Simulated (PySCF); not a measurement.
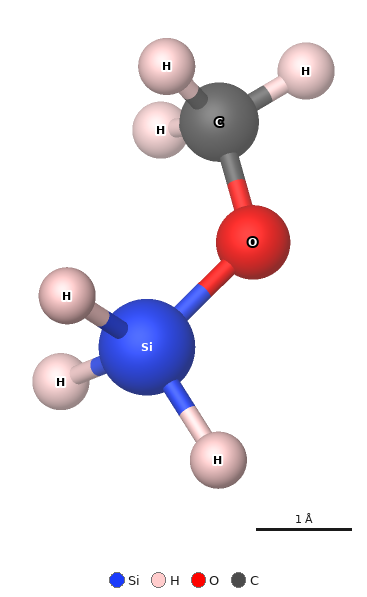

Fig. 1: The input geometry (ball-and-stick view, seen at an oblique angle).

**Run report: CH6OSi, frequency calculation**

The run: frequency calculation of CH6OSi. Method and program: RKS PBE0-D4/def2-TZVP, density fitting (PySCF 2.14.0).

The geometry comes from this level: PBE0-D4/def2-TZVP.

### Input
```python
import json, numpy as np
from pyscf import gto, scf, dft, mp, cc
EV, BOHR = 27.211386245988, 0.529177210903
mol = gto.M(atom="""
Si 0.670110 0.172755 1.224665
H 1.617557 -0.565307 0.342051
O -0.885787 -0.202863 0.857831
C -1.437402 0.030967 -0.416561
H 0.920483 1.631167 1.046610
H 0.874622 -0.215600 2.638593
H -0.906898 -0.531987 -1.193460
H -2.478614 -0.295001 -0.404024
H -1.410147 1.095572 -0.677472
""", basis="def2-tzvp", charge=0, spin=0, max_memory=8670, verbose=0)
def mean_field(mol, dm=None):
    mf = dft.RKS(mol, xc="pbe0").density_fit()
    mf.conv_tol = 1e-9; mf.grids.level = 4
    mf.kernel(dm0=dm)
    if not mf.converged: mf = mf.newton().run(mf.mo_coeff, mf.mo_occ)
    assert mf.converged
    return mf
def d4(mol):
    from pyscf.dispersion.dftd4 import DFTD4Dispersion
    real = gto.M(atom=[(mol.atom_pure_symbol(i), mol.atom_coord(i)) for i in range(9)], unit='B', charge=mol.charge, spin=None, basis='def2-svp', verbose=0)
    r = DFTD4Dispersion(real, xc="pbe0", atm=True).get_dispersion(grad=True); return r["energy"], r["gradient"]
def energy_and_gradient(mol, dm=None):
    mf = mean_field(mol, dm); e, g = d4(mol)
    return mf, (mf.e_tot + e) * EV, (mf.nuc_grad_method().kernel()[:9] + g) * EV / BOHR
out = {}
from pyscf.hessian import thermo
mf = mean_field(mol); n = mol.natm; h = mf.Hessian().kernel(); x0 = mol.atom_coords()
for i in range(n):
    for a in range(3):
        g = []
        for s in (1, -1):
            x = x0.copy(); x[i, a] += s * 0.005; g.append(d4(mol.set_geom_(x, unit='B', inplace=False))[1])
        h[i, :, a, :] += (g[0] - g[1]) / 0.01
for i in range(n): h[i, i] -= h[i].sum(0)  # translational sum rule: the analytic Hessian lacks the grid's response
w = thermo.harmonic_analysis(mol, h, imaginary_freq=False)['freq_wavenumber']; r = w[w > 0] * 1.239842e-4; T = [298.15, 498.15, 698.15, 898.15]
print("Vibrations: " + " ".join(f"{a:.2f}" for a in w) + f" cm⁻¹, zero-point energy {r.sum() / 2:.6f} eV")
A = [r.sum() / 2 + 8.617333e-5 * t * np.log(1 - np.exp(-r / 8.617333e-5 / t)).sum() for t in T]
out.update(energy=(mf.e_tot + d4(mol)[0]) * EV, converged=True, hessian=(h.transpose(0, 2, 1, 3).reshape(3 * n, -1) * EV / BOHR**2).round(5).tolist(), temperatures=T, free_energy=A)
out['s2'] = mf.spin_square()[0]; out['nelec'] = mol.nelec
print(f"Total energy {out['energy']:.6f} eV, <S^2> {out['s2']:.4f}")
json.dump(out, open("out.json", "w"), default=float)
```

Command:
```bash
OMP_NUM_THREADS=4 python run.py
```

### What the program printed
```
Vibrations: 97.54 129.84 215.22 714.65 723.08 787.13 939.27 955.04 977.99 1154.42 1182.38 1216.18 1481.72 1495.00 1497.63 2199.48 2204.47 2258.28 3011.01 3070.66 3122.30 cm⁻¹, zero-point energy 1.824631 eV
Total energy -11054.652169 eV, <S^2> 0.0000
```

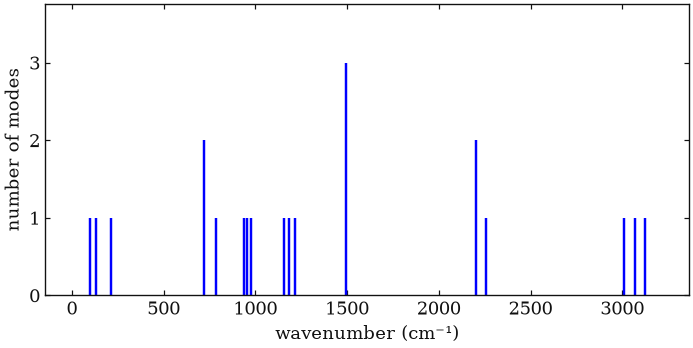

Fig. 2: Harmonic vibrational wavenumbers from the force constants; neighbouring modes closer than 14 cm⁻¹ are counted in one stick. 21 modes from 98 to 3122 cm⁻¹, none imaginary.

### Summary

```json
{"quantity": "outcome", "value": "converged"}
{"quantity": "total energy", "value": "−11054.6522 eV"}
{"quantity": "hardware", "value": "4 threads of Arm Neoverse V2, 23 GiB of memory available, shared host"}
{"quantity": "wall time", "value": "2.5 min (CPU time 9.1 min)"}
{"quantity": "peak memory", "value": "1.8 GiB"}
```
